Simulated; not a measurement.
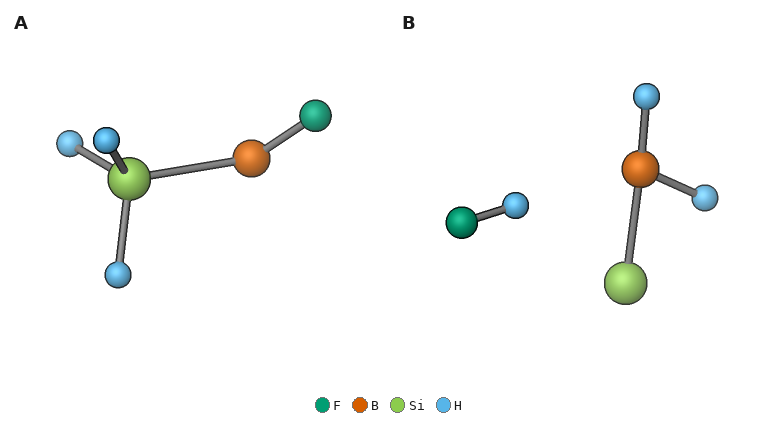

2 stationary structures of one formula. Charge 0, doublet. Geometries: PBE0-D4/def2-TZVP. Electronic energies: B3LYP-D4/def2-TZVPP, without zero-point energy. No frequency run is at hand to confirm each as a minimum.

### Which is lowest in energy, and by how much?

A is lowest (Cs); B lies 184.3 kJ/mol above it (Cs).

Of two timed runs behind this (B3LYP-D4/def2-TZVPP), the shorter needed 2.9 s of wall time and the longer 3 s, on 2 threads of Arm Neoverse V1. Shared hosts; development build.
